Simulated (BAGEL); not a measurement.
**HF/3-21G (density fitting with qzvpp-jkfit) run of CH3FOSi (SMILES CO[Si]F)**

Aim: the vertical ionisation energy of CH3FOSi at HF/3-21G (density fitting with qzvpp-jkfit), from 2 runs. 

Program for the calculation: BAGEL 1.2.2.

**1. The system as given**

The species is CH3FOSi (7 atoms), meant as a singlet with charge 0. SMILES: `CO[Si]F`. The shape is that of a PBE0-D4/def2-TZVP optimisation. This is one conformer, not always the lowest.

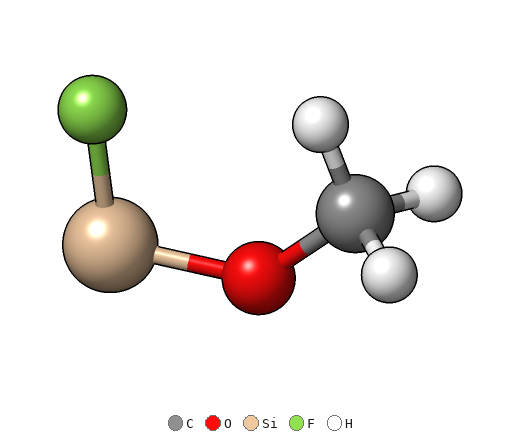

The structure, seen from a chosen angle (carbon grey, oxygen red, silicon light orange, fluorine green, hydrogen white).

**2. A single-point energy at HF/3-21G (density fitting with qzvpp-jkfit)**

Contents of input.json:

```json
{ "bagel": [

{
  "title": "molecule",
  "basis": "3-21g",
  "df_basis": "qzvpp-jkfit",
  "angstrom": true,
  "geometry": [
    { "atom": "C", "xyz": [      -0.503600,       0.227100,       0.591000 ] },
    { "atom": "O", "xyz": [       0.658100,       0.670200,      -0.085400 ] },
    { "atom": "Si", "xyz": [       1.551000,       0.028500,      -1.285700 ] },
    { "atom": "F", "xyz": [       0.775300,      -1.362500,      -1.591300 ] },
    { "atom": "H", "xyz": [      -0.842000,      -0.740100,       0.213800 ] },
    { "atom": "H", "xyz": [      -0.282000,       0.142900,       1.656600 ] },
    { "atom": "H", "xyz": [      -1.295700,       0.965900,       0.455500 ] }
  ]
},

{ "title": "hf" },

{ "title": "print", "file": "orbitals.molden", "orbitals": true }

]}
```

Command:

```sh
$ BAGEL_NUM_THREADS=1 BAGEL input.json > input.out
```

What it wrote:

```text
* using 1 threads per process

  ===============================================================
  ===============================================================

  *** Geometry ***

  { "atom" : "C", "xyz" : [     -0.951666,      0.429157,      1.116828 ] },
  { "atom" : "O", "xyz" : [      1.243629,      1.266494,     -0.161383 ] },
  { "atom" : "Si", "xyz" : [      2.930965,      0.053857,     -2.429621 ] },
  { "atom" : "F", "xyz" : [      1.465105,     -2.574752,     -3.007121 ] },
  { "atom" : "H", "xyz" : [     -1.591149,     -1.398586,      0.404023 ] },
  { "atom" : "H", "xyz" : [     -0.532903,      0.270042,      3.130520 ] },
  { "atom" : "H", "xyz" : [     -2.448518,      1.825286,      0.860770 ] },

  Number of auxiliary basis functions:      411

  Since a DF basis is specified, we compute 2- and 3-index integrals:
    o Being stored without compression. Storage requirement is 0.007 GB

  Number of basis functions:       46
  Number of electrons      :       40

    * METHOD: MOLECULE                             0.12

  *** RHF ***

  === Nuclear Repulsion ===
   163.0595338348

      * DIIS with orbital gradients will be used.

  === RHF iteration (3-21g) ===
      0       -500.07305296          0.02985209           0.03
      1       -500.17757749          0.01870848           0.02
      2       -500.22518880          0.00139039           0.02
      3       -500.22583216          0.00064372           0.02
      4       -500.22591013          0.00013084           0.02
      5       -500.22592061          0.00003008           0.02
      6       -500.22592094          0.00000999           0.02
      7       -500.22592096          0.00000257           0.02
      8       -500.22592097          0.00000089           0.02
      9       -500.22592097          0.00000033           0.02
     10       -500.22592097          0.00000014           0.02
     11       -500.22592097          0.00000005           0.02
     12       -500.22592097          0.00000001           0.02
     13       -500.22592097          0.00000000           0.02
    * SCF iteration converged.

    * Permanent dipole moment:
           (    0.452876,    -0.056541,    -0.422123) a.u.

    * METHOD: HF                                   0.42

    * METHOD: PRINT                                0.01

  ===============================================================
```

Wall time 0.68 s (1 thread of Arm Neoverse V1, shared host); peak memory 0.081 GiB.

**3. The doublet cation, same level**

Contents of input.json:

```json
{ "bagel" : [

{
  "title" : "molecule",
  "basis" : "3-21g",
  "df_basis" : "qzvpp-jkfit",
  "angstrom" : "true",
  "geometry" : [
    { "atom" : "C", "xyz" : [      -0.503600,       0.227100,       0.591000 ] },
    { "atom" : "O", "xyz" : [       0.658100,       0.670200,      -0.085400 ] },
    { "atom" : "Si", "xyz" : [       1.551000,       0.028500,      -1.285700 ] },
    { "atom" : "F", "xyz" : [       0.775300,      -1.362500,      -1.591300 ] },
    { "atom" : "H", "xyz" : [      -0.842000,      -0.740100,       0.213800 ] },
    { "atom" : "H", "xyz" : [      -0.282000,       0.142900,       1.656600 ] },
    { "atom" : "H", "xyz" : [      -1.295700,       0.965900,       0.455500 ] }
  ]
},

{
  "title" : "uhf",
  "charge" : 1,
  "nopen" : 1
},

{
  "title" : "print",
  "file" : "orbitals.molden",
  "orbitals" : "true"
}

]}
```

Command:

```sh
$ BAGEL_NUM_THREADS=1 BAGEL input.json > input.out
```

What it wrote:

```text
* using 1 threads per process

  ===============================================================
  ===============================================================

  *** Geometry ***

  { "atom" : "C", "xyz" : [     -0.951666,      0.429157,      1.116828 ] },
  { "atom" : "O", "xyz" : [      1.243629,      1.266494,     -0.161383 ] },
  { "atom" : "Si", "xyz" : [      2.930965,      0.053857,     -2.429621 ] },
  { "atom" : "F", "xyz" : [      1.465105,     -2.574752,     -3.007121 ] },
  { "atom" : "H", "xyz" : [     -1.591149,     -1.398586,      0.404023 ] },
  { "atom" : "H", "xyz" : [     -0.532903,      0.270042,      3.130520 ] },
  { "atom" : "H", "xyz" : [     -2.448518,      1.825286,      0.860770 ] },

  Number of auxiliary basis functions:      411

  Since a DF basis is specified, we compute 2- and 3-index integrals:
    o Being stored without compression. Storage requirement is 0.007 GB

  Number of basis functions:       46
  Number of electrons      :       40

    * METHOD: MOLECULE                             0.12

  *** Open-shell HF ***

  === Nuclear Repulsion ===
   163.0595338348

      * DIIS with orbital gradients will be used.

  === UHF iteration (3-21g) ===
      0       -499.70525558          0.05603947           0.04
      1       -499.82911906          0.03858502           0.04
      2       -499.86336621          0.02475957           0.04
      3       -499.88503748          0.00151232           0.04
      4       -499.88554060          0.00088303           0.04
      5       -499.88569918          0.00033745           0.04
      6       -499.88579284          0.00016960           0.04
      7       -499.88583155          0.00008174           0.04
      8       -499.88584393          0.00002791           0.04
      9       -499.88584683          0.00001074           0.04
     10       -499.88584773          0.00000792           0.04
     11       -499.88584800          0.00000460           0.04
     12       -499.88584819          0.00000333           0.04
     13       -499.88584825          0.00000149           0.04
     14       -499.88584825          0.00000076           0.04
     15       -499.88584825          0.00000034           0.04
     16       -499.88584825          0.00000018           0.04
     17       -499.88584825          0.00000012           0.04
     18       -499.88584825          0.00000010           0.04
     19       -499.88584825          0.00000009           0.04
     20       -499.88584825          0.00000006           0.04
     21       -499.88584825          0.00000002           0.04
     22       -499.88584825          0.00000001           0.04
     23       -499.88584825          0.00000001           0.04
    * SCF iteration converged.

    * S^2 (UHF) is 0.7615

    * Permanent dipole moment:
           (   -1.223270,    -0.561710,     0.647700) a.u.

    * METHOD: UHF                                  1.11

    * METHOD: PRINT                                0.01

  ===============================================================
```

It took 1.4 s on 1 thread of Arm Neoverse V1, shared host; peak memory 0.081 GiB.

**4. Outcome**

Level: HF/3-21G (density fitting with qzvpp-jkfit).

```
                                          quantity          value
                     singlet CH3FOSi: total energy  -500.22592 Eh
                    singlet CH3FOSi: dipole moment         1.58 D
                      singlet CH3FOSi: HOMO energy      -10.08 eV
                      singlet CH3FOSi: LUMO energy        1.90 eV
                    singlet CH3FOSi: HOMO–LUMO gap       11.98 eV
                      doublet cation: total energy  -499.88585 Eh
                              doublet cation: ⟨S²⟩          0.761
vertical ionisation energy (to the doublet cation)       9.254 eV
```

**Reading.** Removing an electron at fixed nuclei costs 9.25 eV (213 kcal/mol). −ε(HOMO) before ionisation, 10.08 eV, is 0.83 eV above this ionisation energy.
